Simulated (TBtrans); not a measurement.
# Electron transmission: carbon nanotube (5, 5); one C replaced by Al

The transmission of a carbon nanotube (5, 5); one C replaced by Al, at zero bias (PBE in SIESTA and TBtrans, DZP basis). The grey steps count the channels that the perfect lead has open at each energy, the most that could pass. The atoms stand where they were built, without relaxation. Both spins are treated alike.

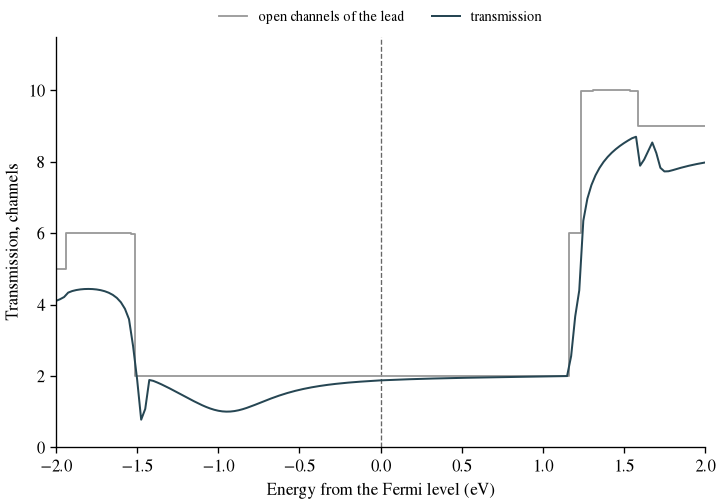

At the Fermi level the lead offers two channels for each spin, of which 1.88 get through. That makes a conductance of 1.88 G₀ (G₀ = 2e²/h). From 0.1 to 1.1 eV over 95 % of what the lead offers passes.

Values given without a source come from calculations.

The run (TBtrans, transmission, PBE, AlC199, 200 atoms, k-mesh 1×1×2, basis DZP, transverse mesh 1×1) took 32 min on 4 MPI ranks of Arm Neoverse V1, shared host. The earlier runs whose files it reads are not counted.
